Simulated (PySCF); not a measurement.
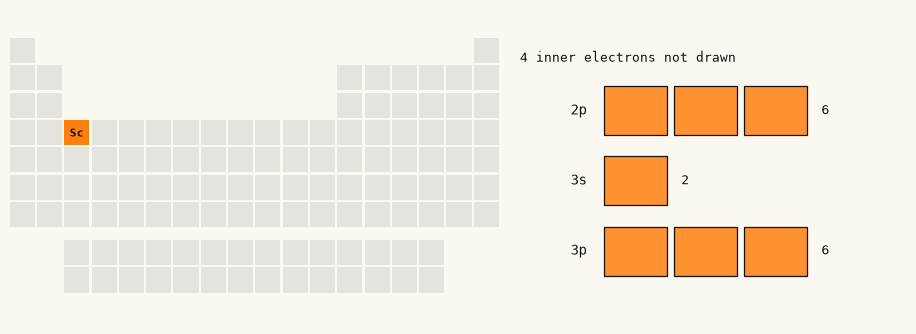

Fig. 1: Left, the place of scandium in the periodic table; right, the outer shells of the nominal configuration: a box for each of the 2l + 1 orbitals, shaded by the share of the shell that is filled, with the electron count at the right.

Run report: Sc³⁺, atomic calculation

Sc³⁺, configuration 1s2 2s2 2p6 3s2 3p6, multiplicity 1. Computed at this level: unrestricted M06-L, x2c-SVPall, spin-free X2C-1e, Gaussian nucleus (PySCF).

### Input
```python
from pyscf import gto, scf, dft, mp, cc
import basis_set_exchange as bse
mol = gto.M(atom="Sc 0 0 0", charge=3, spin=0, symmetry="D2h",
            basis=gto.basis.parse(bse.get_basis("x2c-SVPall", elements=["Sc"], fmt="nwchem", header=False)),
            nucmod="G")
mf = dft.UKS(mol, xc="M06L").sfx2c1e()
mf.irrep_nelec = {'Ag': (3, 3), 'B1u': (2, 2), 'B2u': (2, 2), 'B3u': (2, 2)}
mf.kernel()
```

The script is an equivalent of what the driver set up; the driver started from orbitals of its own, so the log can be shorter than this script's would be, and it computed the properties (radii, ⟨L²⟩, response) afterwards. It held the occupations shell by shell, which the script's counts by irreducible representation don't always enforce.

Launched within a batch (the task file carries these settings):
```bash
OMP_NUM_THREADS=1 python <driver script> TASK.json OUT
```

### Output (extracts)
```
damping factor = 0
level_shift factor = 0
DIIS = <class 'pyscf.scf.diis.CDIIS'>
diis_start_cycle = 1
diis_space = 10
diis_damp = 0
SCF conv_tol = 1e-09
SCF conv_tol_grad = None
number electrons alpha = 9  beta = 9
XC functionals = M06L
    Y. Zhao and D. G. Truhlar.,  J. Chem. Phys. 125, 194101 (2006)
    Y. Zhao and D. G. Truhlar.,  J. Chem. Phys. 125, 194101 (2006)
    Y. Zhao and D. G. Truhlar.,  Theor. Chem. Acc. 120, 215 (2008)
cycle= 1 E= -762.398224750502  delta_E= -0.000676  |g|= 0.00241  |ddm|= 0.0418
cycle= 2 E= -762.398227475446  delta_E= -2.72e-06  |g|= 0.000176  |ddm|= 0.00285
cycle= 3 E= -762.398227489699  delta_E= -1.43e-08  |g|= 1.18e-07  |ddm|= 0.000192
cycle= 4 E= -762.398227489699  delta_E= -4.55e-13  |g|= 2.79e-10  |ddm|= 1.23e-07
converged SCF energy = -762.398227489699  <S^2> = -3.5527137e-15  2S+1 = 1
```

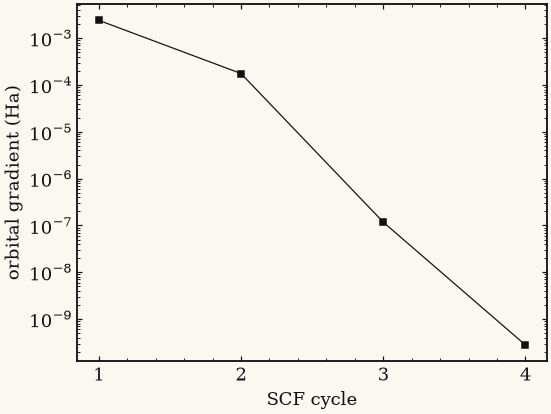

Fig. 2: Convergence: orbital gradient against the SCF cycle. The residual falls at every step. It goes from 0.0024 to 2.8×10⁻¹⁰ in 4 steps.

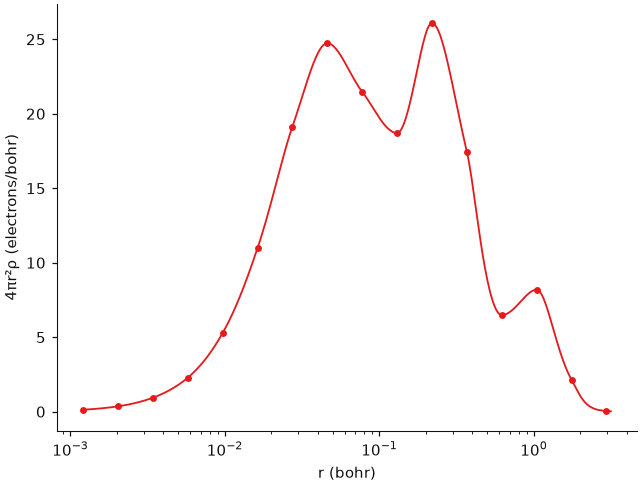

Fig. 3: Spherically averaged radial density 4πr²ρ of the mean field; markers are the stored points, which are sparse, and the line is a monotone interpolation between them. The largest stored value is 26.1 electrons/bohr at r = 0.22 bohr. Root-mean-square radii of the shells: 1s 0.0845, 2p 0.341, 2s 0.371, 3s 1.14, 3p 1.25 bohr.

### Summary

- outcome: converged
- total energy: −762.398227 hartree
- SCF iterations: 4
- hardware: 1 thread of Arm Neoverse V2, 23 GiB of memory available, shared host
- wall time: 0.69 s
